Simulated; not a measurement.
Run report: NaRu$_{3}$, single-point calculation

System: NaRu$_{3}$ (Fm-3m, 8 atoms in the cell).
Method: DFT PBE, scalar-relativistic, plane waves, PAW, no spin polarisation.

The structure was made by swapping elements on the sites of another compound; it need not be a known phase. It belongs to a series of runs on one base structure; here: BiF3 (D0_3) type (Fm-3m, No. 225); cell x2. Figures and captions count atoms from 1; the log counts them from 0 in places.

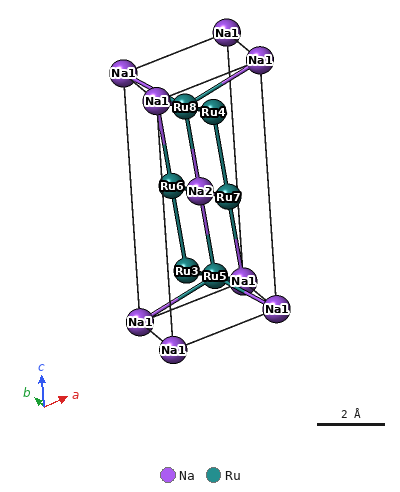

**Figure 1.** The structure as given in the input (ball-and-stick view of the cell of the calculation, seen slightly off an axis; atoms are numbered from 1 in the order of the input). Near neighbours in the crystal (not all of them lie inside the picture): Na has 8 Ru at 2.67 Å; Ru has 8 Ru at 2.67 Å; Ru has 4 Na at 2.67 Å and 4 Ru at 2.67 Å.

## Input
```yaml
crystal:
  lattice:
    - [0.0, -3.0782130031, -3.0782130031]
    - [-3.0782130031, 0.0, -3.0782130031]
    - [3.0782130031, 3.0782130031, -6.1564260063]
  atoms:
    - { symbol: Na, position: [1.0, 1.0, 0.0] }
    - { symbol: Na, position: [0.5, 0.5, 0.5] }
    - { symbol: Ru, position: [0.25, 0.25, 0.25] }
    - { symbol: Ru, position: [0.75, 0.75, 0.75] }
    - { symbol: Ru, position: [0.625, 0.625, 0.125] }
    - { symbol: Ru, position: [0.125, 0.125, 0.625] }
    - { symbol: Ru, position: [0.875, 0.875, 0.375] }
    - { symbol: Ru, position: [0.375, 0.375, 0.875] }
basis:
  ecutwfc: 420
kpoints:
  mp_grid: { grid: [6, 6, 6] }
hamiltonian:
  xc: pbe
scf:
  occupations: { method: gaussian, width: 0.1 }
output:
  forces: true
  stress: true
  eigenvalues: true
```

Launch command:
```bash
dft run input.yaml --threads 1 --pin off --max-ram 2560MiB --backend cpu --events-out ev --progress --plain --runs-dir out
```

## Output
```
Engine: dft, aarch64-unknown-linux-gnu
Pseudopotentials: kind: paw
Pseudopotential: Na, paw, valence charge 9, recommended cutoff 420 eV (normal), Na.paw
Pseudopotential: Ru, paw, valence charge 16, recommended cutoff 420 eV (normal), Ru.paw
Functional definition: PBE
  parameter kappa = 0.804
  parameter beta = 0.06672455060314922
  exchange = pbe_x(kappa = kappa, mu = beta*pi^2/3)
  correlation = pbe_c(beta = beta)
Crystal: 8 atoms, lattice volume = 116.669 Å³
Basis set: ecut = 420 eV, 2297 PW (Γ), exchange–correlation on 60×60×108 points (8 copies of the dense FFT grid, shifted against one another)
Bands: 69, of which v1, the nominal top of the filled ones, is band 57 counted from 1 (56 counted from 0)
Symmetry: 24 space group operations
Space group: Fm-3m (ITA 225), of the structure as read, at distance tolerance 4.9e-5 Å
k-points: 32 of 216
Non-local potential: Na, projectors of the file, l = 0: 3, l = 1: 2, l = 2: 1
Non-local potential: Ru, projectors of the file, l = 0: 3, l = 1: 2, l = 2: 2, l = 3: 1
PAW form: soft (Blöchl's): semilocal exchange-correlation on the pseudo side does not see the compensation charge
PAW one-centre angular grid: Na, 110 points (default); XC on 64 Gauss nodes
PAW one-centre angular grid: Ru, 590 points (default); XC on 64 Gauss nodes
Initial density: superposition of atomic densities (neutral atoms: chi_scale 0, normalization atom), corrected by the library's trained network
Initial wavefunctions: pseudopotential atomic-orbital guess
Functional: x = pbe(κ = 0.804, μ = 0.2195149727645171), c = pbe(β = 0.06672455060314922)
SCF iter   1: F=—  HF=-38238.361944 eV  |F-HF|=—  |Δ(HF+E_count)|=         —  Δρ=9.75e-3  dr2=1.22e-1  ethr=1.77e-3  ⟨swp⟩=5.3  Hψ=6816  notcnv=0  defer=3
preconditioner: auto → Kerker (q_TF=auto, 2.718 Å⁻¹)  [metal: Δε(μ)=0.005 eV  Ē_g=8.371 eV  σ=0.100 eV  W_gap=0.03  n_scr=36 (ndim 8)  ℏωp=27.1 eV  f_vac=0.000  D(μ)=14.19/eV (n_scr^D=220)]
SCF iter   2: F=—  HF=-38238.353807 eV  |F-HF|=—  |Δ(HF+E_count)|=   8.14e-3  Δρ=5.08e-3  dr2=3.44e-2  ethr=1.07e-4  ⟨swp⟩=1.1  Hψ=2562  notcnv=0  defer=4
SCF iter   3: F=—  HF=-38238.349095 eV  |F-HF|=—  |Δ(HF+E_count)|=   4.71e-3  Δρ=8.69e-4  dr2=1.66e-3  ethr=3.02e-5  ⟨swp⟩=2.0  Hψ=2504  notcnv=0  defer=4
SCF iter   4: F=—  HF=-38238.348522 eV  |F-HF|=—  |Δ(HF+E_count)|=   5.73e-4  Δρ=3.47e-4  dr2=2.15e-4  ethr=1.46e-6  ⟨swp⟩=2.0  Hψ=3205  notcnv=0  defer=4
SCF iter   5: F=—  HF=-38238.348443 eV  |F-HF|=—  |Δ(HF+E_count)|=   7.91e-5  Δρ=1.15e-4  dr2=1.58e-5  ethr=1.89e-7  ⟨swp⟩=2.1  Hψ=3854  notcnv=0  defer=4
SCF iter   6: F=—  HF=-38238.348414 eV  |F-HF|=—  |Δ(HF+E_count)|=   2.88e-5  Δρ=3.61e-5  dr2=9.55e-7  ethr=1.38e-8  ⟨swp⟩=2.0  Hψ=3746  notcnv=0  defer=4
SCF iter   7: F=—  HF=-38238.348414 eV  |F-HF|=—  |Δ(HF+E_count)|=   2.21e-8  Δρ=9.96e-6  dr2=1.39e-7  ethr=8.77e-11  ⟨swp⟩=7.9  Hψ=8781  notcnv=0
SCF iter   8: F=-38238.348414 eV  HF=-38238.348414 eV  |F-HF|=1.56e-9  |Δ(HF+E_count)|=   6.50e-9  Δρ=2.20e-6  dr2=4.62e-9  ethr=8.77e-11  ⟨swp⟩=3.1  Hψ=6022  notcnv=0
SCF 1 converged in 8 iterations: F = -38238.348414 eV  dr2 = 4.62e-9
  greatest PAW one-centre occupation: 1.000 electrons in one spin orbital (limit 2), on the Na atom at site 1 (counted from 0), in its partial waves of l = 0
SCF converged after 8 iterations
Free energy (F): -38238.348414 eV
Harris-Foulkes:  -38238.348414 eV  (|F-HF|=1.56e-9)
Internal energy: -38238.275475 eV  (E = F + TS)
E sigma→0 (E₀):  -38238.311944 eV
Entropy (-TS):   -0.072939 eV (-9.117 meV/atom)
Fermi energy:    17.702519 eV
--- Per-component energies (eV) ---
  E_band       = -998.610402
  E_kinetic    = 3323.914219
  E_local      = -10733.967705  (includes V_loc(G=0)·N_el)
  E_nonlocal   = 2299.296662
  E_hartree    = 3526.487020
  E_xc         = -1216.391425
  E_vxc        = -1528.743014  (∫ρ·V_xc dr)
  E_paw        = -21292.900823  (= ΣΔE_a)
  E_vpaw       = -1412.088394  (= ΣTr[D̂ρ^β])
  E_aug_tail   = -0.001325  (compensation charges beyond the density's cutoff)
  E_ewald      = -14144.712098
  E_smearing   = -0.072939  (= −TS)
  E_closure    = 0.000000  (closes the sum)
  Σ components = -38238.348414   (vs F -38238.348414, Δ=0.00e0)
--- Forces (eV/Å), atoms counted from 1 ---
  atom   1  Na    -0.00000000     0.00000000    -0.00000000
  atom   2  Na    -0.00000000    -0.00000000    -0.00000000
  atom   3  Ru    -0.00000000     0.00000000     0.00000000
  atom   4  Ru    -0.00000000     0.00000000     0.00000000
  atom   5  Ru    -0.01091937    -0.01091937     0.01091937
  atom   6  Ru    -0.01091937    -0.01091937     0.01091937
  atom   7  Ru     0.01091937     0.01091937    -0.01091937
  atom   8  Ru     0.01091937     0.01091937    -0.01091937
  max |Σ_I F_I| component: 2.60e-17 eV/Å
--- Stress (GPa, compression-positive) ---
       -0.041279      -0.066047       0.066047
       -0.066047      -0.041279       0.066047
        0.066047       0.066047      -0.041279
  P = ⅓ Tr σ = -0.0413 GPa (-0.413 kbar)
--- Band table (eV; the first three rows and the last of 32) ---
  k-point 0: bands = ["-55.4587", "-55.4510", "-54.7030", "-54.6988", "-54.6960", "-54.6837", "-33.3044", "-33.3029", "-25.4952", "-25.4952", "-25.4676", "-25.4676", "-25.4629", "-25.4572", "-24.7714", "-24.7702", "-24.7702", "-24.7157", "-24.7143", "-24.7143", "-24.6611", "-24.6252", "-24.6252", "-24.5978", "-24.5970", "-24.5970", "-5.2943", "-5.2878", "-5.2878", "-5.2878", "-5.2869", "-5.2869", "11.0376", "13.1123", "13.1123", "13.4037", "14.1023", "14.1023", "14.2147", "14.2392", "14.2392", "14.4452", "14.6837", "14.6837", "14.6837", "14.7069", "14.7069", "14.7089", "15.5460", "15.5460", "16.2591", "16.2591", "16.7107", "17.7863", "17.7863", "17.8459", "17.8459", "18.0223", "18.0223", "18.0223", "18.4459", "18.4459", "18.5273", "18.5273", "19.4230", "24.7835", "24.7835", "25.8263", "25.8263"]
  k-point 1: bands = ["-55.4581", "-55.4515", "-54.7031", "-54.7003", "-54.6940", "-54.6842", "-33.3043", "-33.3030", "-25.4934", "-25.4934", "-25.4696", "-25.4696", "-25.4635", "-25.4586", "-24.7669", "-24.7669", "-24.7638", "-24.7188", "-24.7188", "-24.7070", "-24.6683", "-24.6224", "-24.6224", "-24.6049", "-24.5984", "-24.5984", "-5.2939", "-5.2883", "-5.2877", "-5.2877", "-5.2870", "-5.2870", "11.1419", "13.0792", "13.1612", "13.1612", "14.0323", "14.0323", "14.1453", "14.2110", "14.2110", "14.4101", "14.5562", "14.5562", "14.7338", "14.8537", "14.8537", "14.9926", "15.5198", "15.5198", "16.3847", "16.3847", "16.7388", "17.7952", "17.7952", "17.8088", "17.8088", "17.8805", "17.9212", "17.9212", "18.4706", "18.4706", "18.5634", "18.5634", "19.7426", "24.8367", "24.8367", "24.9110", "25.7230"]
  k-point 2: bands = ["-55.4568", "-55.4529", "-54.7031", "-54.7018", "-54.6909", "-54.6857", "-33.3040", "-33.3033", "-25.4886", "-25.4886", "-25.4748", "-25.4748", "-25.4645", "-25.4617", "-24.7576", "-24.7576", "-24.7432", "-24.7302", "-24.7302", "-24.6881", "-24.6838", "-24.6250", "-24.6159", "-24.6159", "-24.6024", "-24.6024", "-5.2928", "-5.2896", "-5.2876", "-5.2876", "-5.2872", "-5.2872", "11.4445", "12.4929", "13.3037", "13.3037", "13.7941", "13.7941", "14.0576", "14.1841", "14.2464", "14.2464", "14.4334", "14.4334", "15.0329", "15.0329", "15.1456", "15.2373", "15.4053", "15.4053", "16.7203", "16.7203", "16.8361", "17.5175", "17.5447", "17.5447", "17.8137", "17.8137", "17.8556", "17.8556", "18.5301", "18.5301", "18.6003", "18.6003", "20.6235", "23.3848", "24.9879", "24.9879", "25.4824"]
  k-point 31: bands = ["-55.4491", "-55.4491", "-54.6988", "-54.6988", "-54.6981", "-54.6981", "-33.3047", "-33.3047", "-25.5152", "-25.5152", "-25.4882", "-25.4882", "-25.4612", "-25.4612", "-24.7737", "-24.7737", "-24.6777", "-24.6777", "-24.6769", "-24.6769", "-24.6447", "-24.6447", "-24.6439", "-24.6439", "-24.6209", "-24.6209", "-5.2912", "-5.2912", "-5.2891", "-5.2891", "-5.2852", "-5.2852", "13.2261", "13.2261", "13.6617", "13.6617", "13.6778", "13.6778", "14.0520", "14.0520", "14.2245", "14.2245", "14.8034", "14.8034", "15.3665", "15.3665", "15.7178", "15.7178", "15.9247", "15.9247", "16.4315", "16.4315", "16.6411", "16.6411", "16.9414", "16.9414", "17.7026", "17.7026", "17.8800", "17.8800", "18.4633", "18.4633", "18.8146", "18.8146", "19.3974", "19.3974", "20.7959", "20.7959", "22.0388"]
```

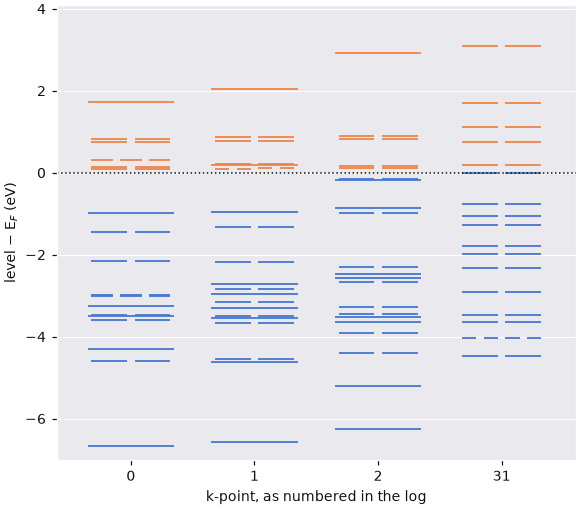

**Figure 2.** Kohn–Sham levels near the Fermi level (dotted) at the few k-points that the log prints; levels within 0.02 eV of each other stand side by side. The system is metallic on the full mesh.

## Results in brief

- outcome: converged
- space group (tolerance 0.01 Å): Fm-3m (225)
- electrons treated: 114
- free energy: −38238.3484 eV
- Fermi energy: 17.703 eV
- gap on the k-point mesh: none (metallic)
- pressure: −0.04 GPa
- largest force (length of the vector): 0.019 eV/Å
- hardware: 1 thread of Arm Neoverse V2, 24 GiB of memory available, shared host
- wall time: 12 s
- peak memory: 0.47 GiB
